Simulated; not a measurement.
**CH8Ge2: atomisation energy from a Python script**

Aim: an atomisation energy, for CH8Ge2, run from a script. SMILES: [CH3][GeH2][GeH3].

Computed with an electronic-structure code through its Python package. Level of theory: MP2/def2-TZVP.

### Step 1. Starting point

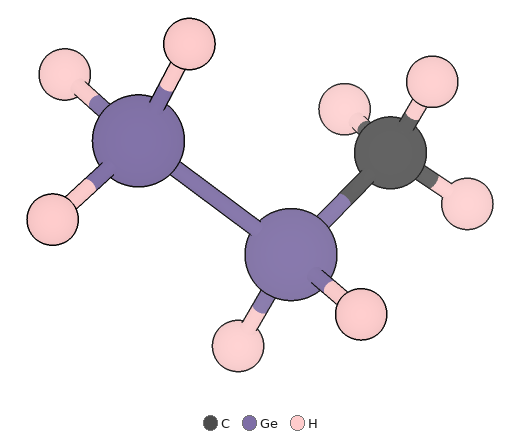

The structure that the script starts from, seen from a chosen angle (carbon dark grey, germanium purple, hydrogen pink).

Input file ch8ge2.xyz:

```xyz
11

C    -1.08270    1.21910   -0.48140
Ge   -0.38440   -0.52530   -0.64940
Ge    1.32090   -0.78940    0.96420
H    -0.26020    2.02600   -0.67330
H    -1.54780    1.39370    0.50730
H    -1.93620    1.40920   -1.24690
H     0.23480   -0.71140   -2.06550
H    -1.45370   -1.55600   -0.40510
H     0.76560   -0.57620    2.43890
H     2.46230    0.26670    0.75110
H     1.94660   -2.21350    0.88080
```

### Step 2. Script

tae.py reads:

```python
"""Atomisation energy of CH8Ge2 at the given geometry."""

from collections import Counter

import dft as az


def energy_of(molecule, charge=0, unpaired=0):
    calc = molecule.calculation().basis(gaussian="def2-TZVP").correlation("mp2")
    if charge:
        calc = calc.charge(charge)
    if unpaired:
        calc = calc.spin("collinear", total=unpaired)
    report = calc.run().report
    if report["published_state_doubts"]:
        print("  doubts:", report["published_state_doubts"])
    return report["free_energy_ev"]

geometry = az.Crystal.molecule_from_extxyz("ch8ge2.xyz")

# unpaired electrons of the ground-state atoms
unpaired = {"C": 2, "Ge": 2, "H": 1}
counts = Counter(site.symbol for site in geometry.cartesian_sites)
atom_energy = {s: energy_of(az.Crystal.molecule().atom(s, (0, 0, 0)), 0, unpaired[s]) for s in counts}
whole = energy_of(geometry, 0, 0)
for s, e in atom_energy.items():
    print(f"{s:2s} x{counts[s]}  {e:14.5f} eV")
print(f"CH8Ge2: {whole:.5f} eV")
split = sum(counts[s] * e for s, e in atom_energy.items()) - whole
print(f"atomisation energy (no zero-point term): {23.060548 * split:.1f} kcal/mol, {split / sum(counts.values()):.3f} eV an atom")
```

### Step 3. The input behind the calls

The engine receives this input (first run):

```yaml
crystal:
  periodic: [false, false, false]
  atoms:
    - { symbol: C, position_ang: [0.0, 0.0, 0.0] }
basis:
  gaussian:
    orbitals: def2-TZVP
magnetization:
  spin_polarized: true
  initial_magnetization: 2.0
correlation:
  method: mp2
```

### Step 4. The run

On the command line:

```
> python tae.py
```

Log:

```text
C  x1     -1027.46354 eV
Ge x2    -56477.31752 eV
H  x8       -13.60052 eV
CH8Ge2: -114123.30133 eV
atomisation energy (no zero-point term): 747.1 kcal/mol, 2.945 eV an atom
```

It took 7.7 s on 1 thread of Arm Neoverse V1, shared host; peak memory 0.44 GiB.

### Step 5. What changed from run to run

The engine's inputs for the other runs:

Run 2, against run 1:

```diff
@@ -4 +4 @@
-    - { symbol: C, position_ang: [0.0, 0.0, 0.0] }
+    - { symbol: Ge, position_ang: [0.0, 0.0, 0.0] }
```

Run 3, against run 1:

```diff
@@ -4 +4 @@
-    - { symbol: C, position_ang: [0.0, 0.0, 0.0] }
+    - { symbol: H, position_ang: [0.0, 0.0, 0.0] }
@@ -10 +10 @@
-  initial_magnetization: 2.0
+  initial_magnetization: 1.0
```

Run 4, against run 1:

```diff
@@ -4 +4,11 @@
-    - { symbol: C, position_ang: [0.0, 0.0, 0.0] }
+    - { symbol: C, position_ang: [-1.0827, 1.2191, -0.4814] }
+    - { symbol: Ge, position_ang: [-0.3844, -0.5253, -0.6494] }
+    - { symbol: Ge, position_ang: [1.3209, -0.7894, 0.9642] }
+    - { symbol: H, position_ang: [-0.2602, 2.026, -0.6733] }
+    - { symbol: H, position_ang: [-1.5478, 1.3937, 0.5073] }
+    - { symbol: H, position_ang: [-1.9362, 1.4092, -1.2469] }
+    - { symbol: H, position_ang: [0.2348, -0.7114, -2.0655] }
+    - { symbol: H, position_ang: [-1.4537, -1.556, -0.4051] }
+    - { symbol: H, position_ang: [0.7656, -0.5762, 2.4389] }
+    - { symbol: H, position_ang: [2.4623, 0.2667, 0.7511] }
+    - { symbol: H, position_ang: [1.9466, -2.2135, 0.8808] }
@@ -8,3 +17,0 @@
-magnetization:
-  spin_polarized: true
-  initial_magnetization: 2.0
```

Lines on the test bed's own set-up are left out of the output.

### Step 6. Run by run

One row for each of the 4 runs:

```csv
run,system,unpaired or total moment,energy (eV),<S²>,iterations in all,CPU time (s)
1,C,2,-1027.4635,2.01,31,0.08
2,Ge,2,-56477.3175,2.01,37,0.43
3,H,1,-13.6005,0.75,10,0.01
4,CH8Ge2,not set,-114123.3013,0.00,14,6.7
```

Totals carry meaning only in balanced differences at one level of theory.

### Step 7. What came out

```
                         quantity           value
atomisation energy, no zero point  747.1 kcal/mol
                    runs compared               4
```

**Reading.** Zero-point motion and spin-orbit terms of the atoms are left out, and both would lower it. 747.1 kcal/mol from the electronic energies, without the zero-point term. The geometry is a force-field or estimated start, not a minimum of this method, and the basis set is short of its limit. All parts are taken at fixed geometry, without zero-point energy.
